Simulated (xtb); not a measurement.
# Run report: C2H6ClGa, geometry relaxation (part 1 of 3)

- system: C2H6ClGa, SMILES C[CH2][GaH][Cl]
- method: GFN1-xTB (xtb 6.7.1 later snapshot)

The geometry comes from this level: PBE0-D4/def2-TZVP.

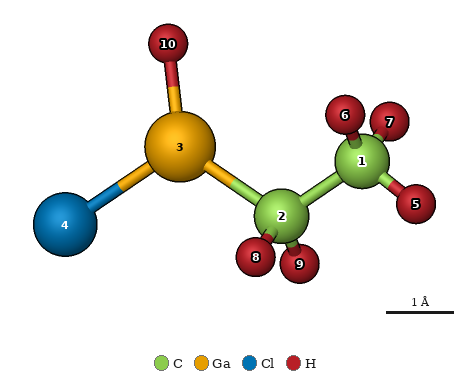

Figure 1. The structure as given in the input (ball-and-stick view, seen at a tilt; atoms are numbered from 1 in the order of the input). Sticks mark near contacts. Bond lengths as drawn: Cl–Ga 2.16 Å, C–C 1.52 Å, C–Ga 1.96 Å, C–H 1.09 to 1.10 Å and Ga–H 1.56 Å.

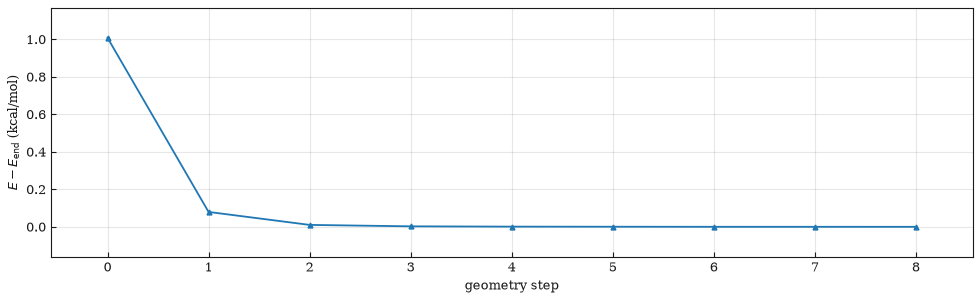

Figure 2. Progress of the relaxation, step by step (steps are counted from 0).

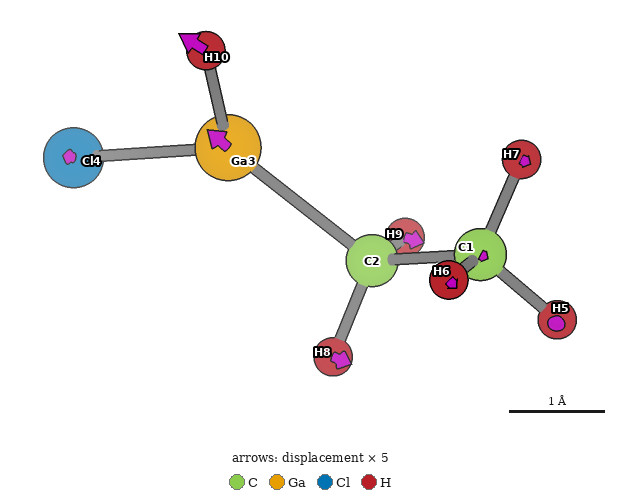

Figure 3. The starting structure with the displacements as pink arrows, magnified 5 times (ball-and-stick view, seen at a tilt). The two geometries are laid on each other by the best rigid fit. Over 8 geometry steps the energy falls by 1.01 kcal/mol. The atom that moves furthest after the best rigid fit is H10 (0.069 Å). Largest moves by element: H 0.069 Å, Ga 0.062 Å, Cl 0.030 Å, C 0.020 Å. Distances before and after: C2–Ga3 1.962 → 2.014 Å, C1–C2 1.524 → 1.537 Å, Ga3–H10 1.563 → 1.553 Å, Ga3–Cl4 2.162 → 2.170 Å. Among the angles that change: C1–C2–H8 111.3° → 108.4°, Ga3–C2–H8 106.5° → 109.1°, Ga3–C2–H9 106.5° → 109.0°. (Atoms are counted from 1 in the order of the input.)

The input that produced these results follows, with the program's output.

The input (geom.xyz)
```
10
start
C      0.00640000     0.81690000     1.13380000
C     -0.56590000    -0.19910000     0.15310000
Ga     0.59790000    -0.65300000    -1.36040000
Cl    -0.22330000    -2.07930000    -2.76260000
H     -0.69260000     1.02350000     1.94920000
H      0.22760000     1.77110000     0.64870000
H      0.93680000     0.46550000     1.58720000
H     -1.51120000     0.15000000    -0.27580000
H     -0.80810000    -1.14260000     0.65380000
H      2.03250000    -0.15300000    -1.72700000
```

File detailed.inp
```
$chrg 0
$spin 0
$end
```

Run as:
```bash
xtb geom.xyz -o vtight --gfn 1 --input detailed.inp | tee xtb.out
```

Output
```
* xtb version 6.7.1
   ID    Z sym.   atoms
    1    6 C      1, 2
    2   31 Ga     3
    3   17 Cl     4
    4    1 H      5-10

           -------------------------------------------------
          |                Calculation Setup                |
           -------------------------------------------------

          program call               : xtb geom.xyz -o vtight --gfn 1 --input detailed.inp
          coordinate file            : geom.xyz
          omp threads                :                     1

           -------------------------------------------------
          |                 G F N 1 - x T B                 |
           -------------------------------------------------

      * Hamiltonian:
        H0-scaling (s, p, d)           1.850000    2.250000    2.000000
        zeta-weighting                 0.000000
      * Dispersion:
        s8                             2.400000
        a1                             0.630000
        a2                             5.000000
        s9                             0.000000
      * Repulsion:
        kExp                           1.500000
        rExp                           1.000000
      * Coulomb:
        alpha                          2.000000
        third order                    atomic
        anisotropic                    false
      * Halogen bond correction:
        rad-scale                      1.300000
        damping                        0.440000

          ...................................................
          :                      SETUP                      :
          :.................................................:
          :  # basis functions                  40          :
          :  # atomic orbitals                  38          :
          :  # shells                           22          :
          :  # electrons                        24          :
          :  # halogen bonds                     0          :
          :  max. iterations                   250          :
          :  Hamiltonian                  GFN1-xTB          :
          :  restarted?                      false          :
          :  GBSA solvation                  false          :
          :  PC potential                    false          :
          :  electronic temp.          300.0000000     K    :
          :  accuracy                    1.0000000          :
          :  -> integral cutoff          0.2500000E+02      :
          :  -> integral neglect         0.1000000E-07      :
          :  -> SCF convergence          0.1000000E-05 Eh   :
          :  -> wf. convergence          0.2000000E-04 e    :
          :  Broyden damping             0.4000000          :
          :  net charge                          0          :
          :  unpaired electrons                  0          :
          ...................................................

 iter      E             dE          RMSdq      gap      omega  full diag
   1    -13.1804967 -0.131805E+02  0.686E+00    6.06       0.0  T
   2    -13.1967757 -0.162790E-01  0.425E+00    6.23       1.0  T
   3    -13.1970686 -0.292897E-03  0.441E-01    6.09       1.0  T
   4    -13.1977581 -0.689537E-03  0.121E-01    6.14       1.0  T
   5    -13.1977906 -0.325131E-04  0.161E-02    6.14       2.0  T
   6    -13.1977917 -0.104147E-05  0.363E-03    6.15       8.7  T
   7    -13.1977917 -0.365328E-07  0.590E-04    6.15      53.6  T
   8    -13.1977917 -0.654493E-09  0.150E-04    6.15     210.1  T
   9    -13.1977917 -0.396607E-10  0.408E-05    6.15     775.2  T

   *** convergence criteria satisfied after 9 iterations ***

         #    Occupation            Energy/Eh            Energy/eV
      -------------------------------------------------------------
         1        2.0000           -0.8959327             -24.3796
       ...           ...                  ...                  ...
         6        2.0000           -0.5285414             -14.3823
         7        2.0000           -0.5040124             -13.7149
         8        2.0000           -0.4871079             -13.2549
         9        2.0000           -0.4742424             -12.9048
        10        2.0000           -0.4705422             -12.8041
        11        2.0000           -0.4624749             -12.5846
        12        2.0000           -0.4206730             -11.4471 (HOMO)
        13                         -0.1948007              -5.3008 (LUMO)
        14                         -0.1766198              -4.8061
        15                         -0.1512680              -4.1162
        16                         -0.1260049              -3.4288
        17                         -0.1142718              -3.1095
       ...                                ...                  ...
        38                          0.9386022              25.5407
      -------------------------------------------------------------
                  HL-Gap            0.2258723 Eh            6.1463 eV
             Fermi-level           -0.3077369 Eh           -8.3739 eV

 SCC (total)                   0 d,  0 h,  0 min,  0.012 sec
 SCC setup                      ...        0 min,  0.000 sec (  0.948%)
 Dispersion                     ...        0 min,  0.000 sec (  0.568%)
 classical contributions        ...        0 min,  0.000 sec (  0.086%)
 integral evaluation            ...        0 min,  0.003 sec ( 22.305%)
 iterations                     ...        0 min,  0.004 sec ( 31.724%)
 molecular gradient             ...        0 min,  0.005 sec ( 42.452%)
 printout                       ...        0 min,  0.000 sec (  1.789%)

         :::::::::::::::::::::::::::::::::::::::::::::::::::::
         ::                     SUMMARY                     ::
         :::::::::::::::::::::::::::::::::::::::::::::::::::::
         :: total energy             -13.085695420272 Eh    ::
         :: gradient norm              0.022244144034 Eh/a0 ::
         :: HOMO-LUMO gap              6.146299388951 eV    ::
         ::.................................................::
         :: SCC energy               -13.197791721043 Eh    ::
         :: -> electrostatic           0.005160851136 Eh    ::
         :: repulsion energy           0.115069486228 Eh    ::
         :: dispersion energy         -0.002973185456 Eh    ::
         :: halogen bond corr.         0.000000000000 Eh    ::
         :: add. restraining           0.000000000000 Eh    ::
         :: total charge              -0.000000000000 e     ::
         :::::::::::::::::::::::::::::::::::::::::::::::::::::

      -----------------------------------------------------------
     |                   =====================                   |
     |                        A N C O P T                        |
     |                   =====================                   |
     |               Approximate Normal Coordinate               |
     |                Rational Function Optimizer                |
      -----------------------------------------------------------

          ...................................................
          :                      SETUP                      :
          :.................................................:
          :   optimization level         verytight          :
          :   max. optcycles                   200          :
          :   ANC micro-cycles                  20          :
          :   degrees of freedom                24          :
          :.................................................:
          :   RF solver                   davidson          :
          :   write xtbopt.log                true          :
          :   linear?                        false          :
          :   energy convergence         0.1000000E-06 Eh   :
          :   grad. convergence          0.2000000E-03 Eh/α :
          :   maximum RF displ.          1.0000000          :
          :   Hlow (freq-cutoff)         0.1000000E-01      :
          :   Hmax (freq-cutoff)         5.0000000          :
          :   S6 in model hess.         20.0000000          :
          ...................................................

generating ANC from exact Hessian ...
Using Lindh-Hessian (1995)
 Shifting diagonal of input Hessian by    9.5978271469671569E-003
 Lowest  eigenvalues of input Hessian
    0.000000    0.000000    0.000000    0.000000    0.000000    0.000000
    0.010000    0.012212    0.012241    0.014245    0.020319    0.022606
    0.040553    0.050612    0.052345    0.074483    0.079707    0.095021
 Highest eigenvalues
    0.575934    0.840410    1.000102    1.095406    1.120925    1.219632

........................................................................
.............................. CYCLE    1 ..............................
........................................................................

 iter      E             dE          RMSdq      gap      omega  full diag
   1    -13.1977917 -0.131978E+02  0.614E-06    6.15       0.0  T
   2    -13.1977917 -0.142109E-12  0.190E-06    6.15   16664.6  T
   3    -13.1977917  0.319744E-13  0.443E-07    6.15   71305.9  T
     SCC iter.                  ...        0 min,  0.001 sec
     gradient                   ...        0 min,  0.005 sec
 * total energy  :   -13.0856954 Eh     change       -0.6654233E-11 Eh
   gradient norm :     0.0222443 Eh/α   predicted     0.0000000E+00 (-100.00%)
   displ. norm   :     0.1887338 α      lambda       -0.2870140E-02
   maximum displ.:     0.1388537 α      in ANC's #9, #10, #11, ...

........................................................................
.............................. CYCLE    2 ..............................
........................................................................

 iter      E             dE          RMSdq      gap      omega  full diag
   1    -13.1941252 -0.131941E+02  0.793E-02    6.04       0.0  T
   2    -13.1941736 -0.483656E-04  0.430E-02    6.03       1.0  T
   3    -13.1941754 -0.179156E-05  0.189E-02    6.03       1.7  T
   4    -13.1941755 -0.884320E-07  0.567E-03    6.03       5.6  T
   5    -13.1941755 -0.133091E-07  0.596E-04    6.03      53.0  T
   6    -13.1941755 -0.101572E-08  0.107E-04    6.03     294.9  T
   7    -13.1941755 -0.289866E-10  0.796E-06    6.03    3974.7  T
     SCC iter.                  ...        0 min,  0.002 sec
     gradient                   ...        0 min,  0.005 sec
 * total energy  :   -13.0871758 Eh     change       -0.1480359E-02 Eh
   gradient norm :     0.0074227 Eh/α   predicted    -0.1486188E-02 (   0.39%)
   displ. norm   :     0.0900382 α      lambda       -0.2115616E-03
   maximum displ.:     0.0854095 α      in ANC's #4, #3, #9, ...

........................................................................
.............................. CYCLE    3 ..............................
........................................................................

 iter      E             dE          RMSdq      gap      omega  full diag
   1    -13.1940176 -0.131940E+02  0.129E-02    6.02       0.0  T
   2    -13.1940181 -0.505942E-06  0.519E-03    6.02       6.1  T
   3    -13.1940182 -0.327322E-07  0.229E-03    6.02      13.8  T
   4    -13.1940182 -0.719208E-09  0.615E-04    6.02      51.5  T
   5    -13.1940182 -0.483796E-09  0.930E-05    6.02     339.9  T
   6    -13.1940182 -0.182823E-10  0.150E-05    6.02    2111.3  T
     SCC iter.                  ...        0 min,  0.002 sec
     gradient                   ...        0 min,  0.005 sec
 * total energy  :   -13.0872860 Eh     change       -0.1102484E-03 Eh
   gradient norm :     0.0026360 Eh/α   predicted    -0.1066377E-03 (  -3.28%)
   displ. norm   :     0.0271183 α      lambda       -0.2384799E-04
   maximum displ.:     0.0206520 α      in ANC's #6, #3, #4, ...

........................................................................
.............................. CYCLE    4 ..............................
........................................................................

 iter      E             dE          RMSdq      gap      omega  full diag
   1    -13.1940689 -0.131941E+02  0.567E-03    6.01       0.0  T
   2    -13.1940691 -0.170374E-06  0.201E-03    6.00      15.7  T
   3    -13.1940691 -0.359665E-08  0.102E-03    6.00      31.1  T
   4    -13.1940691 -0.157451E-09  0.234E-04    6.00     135.1  T
   5    -13.1940691 -0.396518E-10  0.167E-05    6.00    1892.5  T
   6    -13.1940691 -0.779821E-12  0.265E-06    6.00   11939.3  T
     SCC iter.                  ...        0 min,  0.002 sec
     gradient                   ...        0 min,  0.005 sec
 * total energy  :   -13.0872982 Eh     change       -0.1221433E-04 Eh
   gradient norm :     0.0005104 Eh/α   predicted    -0.1193375E-04 (  -2.30%)
   displ. norm   :     0.0225577 α      lambda       -0.3006289E-05
   maximum displ.:     0.0191829 α      in ANC's #3, #2, #4, ...

........................................................................
.............................. CYCLE    5 ..............................
........................................................................

 iter      E             dE          RMSdq      gap      omega  full diag
   1    -13.1942532 -0.131943E+02  0.249E-03    6.00       0.0  T
   2    -13.1942532 -0.153779E-07  0.106E-03    6.00      29.8  T
   3    -13.1942532 -0.139473E-08  0.254E-04    6.00     124.6  T
   4    -13.1942532 -0.284466E-10  0.806E-05    6.00     392.4  T
   5    -13.1942532 -0.514611E-11  0.209E-05    6.00    1513.7  T
     SCC iter.                  ...        0 min,  0.002 sec
     gradient                   ...        0 min,  0.005 sec
 * total energy  :   -13.0873008 Eh     change       -0.2531029E-05 Eh
   gradient norm :     0.0005503 Eh/α   predicted    -0.1503059E-05 ( -40.61%)
   displ. norm   :     0.0169540 α      lambda       -0.1447154E-05
   maximum displ.:     0.0144239 α      in ANC's #3, #4, #5, ...

........................................................................
.............................. CYCLE    6 ..............................
........................................................................

 iter      E             dE          RMSdq      gap      omega  full diag
   1    -13.1942969 -0.131943E+02  0.151E-03    6.00       0.0  T
   2    -13.1942970 -0.157712E-07  0.527E-04    6.00      60.0  T
   3    -13.1942970 -0.538888E-09  0.208E-04    6.00     151.7  T
   4    -13.1942970 -0.451426E-10  0.488E-05    6.00     647.8  T
   5    -13.1942970 -0.115641E-11  0.138E-05    6.00    2283.9  T
     SCC iter.                  ...        0 min,  0.002 sec
     gradient                   ...        0 min,  0.005 sec
 * total energy  :   -13.0873016 Eh     change       -0.8461635E-06 Eh
   gradient norm :     0.0004757 Eh/α   predicted    -0.7237924E-06 ( -14.46%)
   displ. norm   :     0.0125781 α      lambda       -0.1023436E-05
   maximum displ.:     0.0083153 α      in ANC's #3, #2, #4, ...

........................................................................
.............................. CYCLE    7 ..............................
........................................................................
```

Run time: the xtb run behind this (10 atoms in its input) took 0.13 s on one thread of Arm Neoverse N1. The host was shared with other jobs.
